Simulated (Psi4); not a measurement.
**C2H7MgN (SMILES C[CH2][Mg][NH2]), step by step**

Aim: a geometry optimisation (PBE-D4/def2-SVP), then a structure relaxation (PBE0-D4/def2-TZVP) of C2H7MgN. 

Program for the calculation: Psi4 1.11.

### 1 Starting point

The species is C2H7MgN (11 atoms), meant as a singlet with charge 0. As SMILES, `C[CH2][Mg][NH2]`. Geometry: a GFN2-xTB, rattled relaxation, a rough one for these elements and not checked as a minimum. The run starts from this shape.

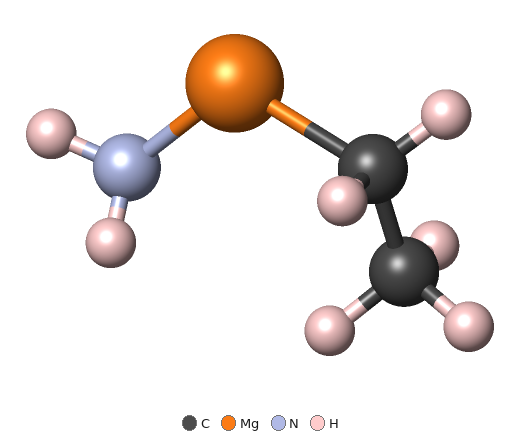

The structure, seen from a chosen angle (carbon dark grey, magnesium orange, nitrogen light blue, hydrogen pink).

### 2 A structure relaxation at PBE-D4/def2-SVP (density fitting) (run 1)

The input, input.inp:

```
memory 5500 mb

molecule molecule1 {
  0 1
  C     -0.974357     0.873426     0.558870
  C     -0.362718    -0.343182     1.187104
  Mg     0.548258    -1.583040    -0.301961
  N      1.261794    -0.779276    -1.877717
  H     -1.771800     0.562220    -0.079812
  H     -1.346333     1.633325     1.313022
  H     -0.194052     1.466890    -0.007837
  H     -1.094889    -0.880943     1.802414
  H      0.482625     0.041646     1.883040
  H      1.907770    -1.287604    -2.463160
  H      1.610586     0.099517    -1.846603
  units angstrom
  symmetry c1
}

set basis def2-SVP
set scf_type df
set geom_maxiter 60
set max_force_g_convergence 0.0005

opt('pbe-d4')
```

Command:

```sh
$ psi4 input.inp input.out -n 2
```

input.out:

```text
Psi4 1.11 release

gradient() will perform analytic gradient computation.

   => Loading Basis Set <=

    Name: DEF2-SVP
    Role: ORBITAL
    Keyword: BASIS

   => PBE-D4(BJ,EEQ)ATM: Empirical Dispersion <=

        a1 =       0.385750
        a2 =       4.806885
       alp =      16.000000
        s6 =       1.000000
        s8 =       0.959481
        s9 =       1.000000
        ga =       3.000000
        gc =       2.000000
        wf =       6.000000

         ---------------------------------------------------------
                                   SCF
                              RKS Reference
                        2 Threads,   5245 MiB Core
         ---------------------------------------------------------

  ==> Geometry <==

    Molecular point group: c1
    Full point group: C1

    Geometry (in Angstrom), charge = 0, multiplicity = 1:

       Center              X                  Y                   Z               Mass
    ------------   -----------------  -----------------  -----------------  -----------------
         C           -1.182413396066     1.465387982332     0.732369425940    12.000000000000
         C           -0.570774396066     0.248779982332     1.360603425940    12.000000000000
         MG           0.340201603934    -0.991078017668    -0.128461574060    23.985041697000
[... 138 lines left out ...]
   @DF-RKS iter SAD:  -334.00751842592024   -3.34008e+02   0.00000e+00
[... 5 lines left out ...]
   @DF-RKS iter   6:  -334.74847329014978   -5.15052e-03   2.29535e-04 ADIIS/DIIS
[... 5 lines left out ...]
   @DF-RKS iter  12:  -334.74872269069766   -4.54747e-11   3.15192e-08 DIIS
[... 41 lines left out ...]
    One-Electron Energy =                -729.1967915610839555
[... 19 lines left out ...]
 Dipole X            :          2.0389716           -1.7442778            0.2946938
[... 160 lines left out ...]
   @DF-RKS iter   0:  -334.78035814628697   -3.34780e+02   6.49257e-06
[... 5 lines left out ...]
   @DF-RKS iter   6:  -334.78052999247723   -8.12861e-12   8.23709e-09 DIIS
[... 41 lines left out ...]
    Two-Electron Energy =                 290.4444920455302963
[... 19 lines left out ...]
 Dipole Y            :         -2.4206603            2.3505095           -0.0701508
[... 100 lines left out ...]
	  Convergence Criteria              o    5.00e-04 *             o             o             o
[... 4 lines left out ...]
Next Geometry in Ang
	Fragment 1 (Ang)

	    C  -1.7433804024   1.2641822900   1.1715883374
	    C  -0.6081790153   0.2523275155   1.4064156183
	   Mg   0.4759276760  -0.3438206150  -0.3145993557
[... 7 lines of this table left out ...]
	    H   1.8701501604  -0.2753716021  -2.5654928848

    Structure for next step:
    Molecular point group: c1
    Full point group: C1

    Geometry (in Angstrom), charge = 0, multiplicity = 1:

    C           -1.743380371879     1.264197728577     1.171584351915
    C           -0.608178984846     0.252342954109     1.406411632773
    MG           0.475927706479    -0.343805176430    -0.314603341195
[... 7 lines of this table left out ...]
    H            1.870150190907    -0.275356163522    -2.565496870332

PsiException: Could not converge geometry optimization in 60 iterations.

psi4.driver.p4util.exceptions.OptimizationConvergenceError: Could not converge geometry optimization in 60 iterations.

Printing out the relevant lines from the Psithon --> Python processed input file:
    core.IO.set_default_namespace("molecule1")
    core.set_global_option("BASIS", "def2-SVP")
    core.set_global_option("SCF_TYPE", "df")
    core.set_global_option("GEOM_MAXITER", 60)
    core.set_global_option("MAX_FORCE_G_CONVERGENCE", 0.0005)
--> opt('pbe-d4')

!-------------------------------------------------------------!
!                                                             !
!  Could not converge geometry optimization in 60 iterations. !
!                                                             !
!-------------------------------------------------------------!

    Psi4 run time: 0:06:06.99

[set-up sections that repeat, and orbital energies of the middle runs, are left out above]
```

It took 6.1 min on 2 threads of Intel Xeon Platinum 8259CL at 2.50GHz (Skylake/Cascade Lake), shared host; peak memory 0.89 GiB.

The run stopped without converging.

### 3 A geometry optimisation at PBE0-D4/def2-TZVP (density fitting) (run 2)

The input, job.inp:

```
memory 5500 MB

molecule mol {
  0 1
  C     -1.533174     0.673327     0.994949
  C     -0.395333    -0.334606     1.236449
  Mg     0.681539    -0.941053    -0.486385
  N      1.661244    -1.480069    -2.035003
  H     -2.302072     0.282105     0.294093
  H     -2.073941     0.949226     1.929365
  H     -1.166887     1.625904     0.554591
  H     -0.801818    -1.253133     1.719636
  H      0.329073     0.076285     1.977455
  H      1.849413    -2.440961    -2.339065
  H      2.080192    -0.865405    -2.740412
  symmetry c1
}

set basis def2-TZVP
set reference rks
set scf_type df
set geom_maxiter 50
set max_force_g_convergence 0.0002

optimize('pbe0-d4')
```

Command:

```sh
$ psi4 -n 2 job.inp job.out
```

job.out:

```text
Psi4 1.11 release

gradient() will perform analytic gradient computation.

   => Loading Basis Set <=

    Name: DEF2-TZVP
    Role: ORBITAL
    Keyword: BASIS

   => PBE0-D4(BJ,EEQ)ATM: Empirical Dispersion <=

        a1 =       0.400856
        a2 =       5.029288
       alp =      16.000000
        s6 =       1.000000
        s8 =       1.200655
        s9 =       1.000000
        ga =       3.000000
        gc =       2.000000
        wf =       6.000000

         ---------------------------------------------------------
                                   SCF
                              RKS Reference
                        2 Threads,   5245 MiB Core
         ---------------------------------------------------------

  ==> Geometry <==

    Molecular point group: c1
    Full point group: C1

    Geometry (in Angstrom), charge = 0, multiplicity = 1:

       Center              X                  Y                   Z               Mass
    ------------   -----------------  -----------------  -----------------  -----------------
         C           -1.741230419444     1.265288909069     1.168448426881    12.000000000000
         C           -0.603389419444     0.257355909069     1.409948426881    12.000000000000
         MG           0.473482580556    -0.349091090931    -0.312885573119    23.985041697000
[... 141 lines left out ...]
   @DF-RKS iter SAD:  -333.99325765634700   -3.33993e+02   0.00000e+00
[... 4 lines left out ...]
   @DF-RKS iter   5:  -335.04084339345542   -1.09520e-02   1.92849e-04 ADIIS/DIIS
[... 4 lines left out ...]
   @DF-RKS iter  10:  -335.04132883417793   -2.38197e-09   5.33734e-08 DIIS
[... 37 lines left out ...]
  @DF-RKS Final Energy:  -335.04132883425314
[... 7 lines left out ...]
    Empirical Dispersion Energy =          -0.0044699158507669
[... 18 lines left out ...]
 Dipole Z            :         -2.5058188            2.4479290           -0.0578899
[... 88 lines left out ...]
   @DF-RKS iter   3:  -335.04283567241470   -2.03556e-10   6.48236e-08 DIIS
[... 37 lines left out ...]
  @DF-RKS Final Energy:  -335.04283567247688
[... 7 lines left out ...]
    Empirical Dispersion Energy =          -0.0044929558502349
[... 18 lines left out ...]
 Dipole Z            :         -2.5351438            2.4902247           -0.0449191
[... 99 lines left out ...]
	  Convergence Criteria              o    2.00e-04 *             o             o             o
[... 4 lines left out ...]
Next Geometry in Ang
	Fragment 1 (Ang)

	    C  -1.7116804432   1.2883118459   1.1747227078
	    C  -0.6231674939   0.2305967487   1.3760889501
	   Mg   0.4648730146  -0.3539847207  -0.3136015381
[... 7 lines of this table left out ...]
	    H   1.9142133384  -0.2591252752  -2.4877836254

    Structure for next step:
    Molecular point group: c1
    Full point group: C1

    Geometry (in Angstrom), charge = 0, multiplicity = 1:

    C           -1.711721785562     1.288264466286     1.174763481182
    C           -0.623208836248     0.230549369138     1.376129723446
    MG           0.464831672253    -0.354032100277    -0.313560764772
[... 7 lines of this table left out ...]
    H            1.914171996085    -0.259172654745    -2.487742851996

PsiException: Could not converge geometry optimization in 50 iterations.

psi4.driver.p4util.exceptions.OptimizationConvergenceError: Could not converge geometry optimization in 50 iterations.

Printing out the relevant lines from the Psithon --> Python processed input file:
    core.set_global_option("BASIS", "def2-TZVP")
    core.set_global_option("REFERENCE", "rks")
    core.set_global_option("SCF_TYPE", "df")
    core.set_global_option("GEOM_MAXITER", 50)
    core.set_global_option("MAX_FORCE_G_CONVERGENCE", 0.0002)
--> optimize('pbe0-d4')

!-------------------------------------------------------------!
!                                                             !
!  Could not converge geometry optimization in 50 iterations. !
!                                                             !
!-------------------------------------------------------------!

    Psi4 run time: 0:07:26.90

[set-up sections that repeat, and orbital energies of the middle runs, are left out above]
```

Wall time 7.5 min (2 threads of Intel Xeon Platinum 8259CL at 2.50GHz (Skylake/Cascade Lake), shared host); peak memory 1.3 GiB.

No converged result was reached.

### 4 Outcome

| quantity | value |
| --- | --- |
| run 1, PBE-D4/def2-SVP | no result (not converged) |
| run 2, PBE0-D4/def2-TZVP | no result (not converged) |

**Reading.** 2 of the 2 runs did not end normally.
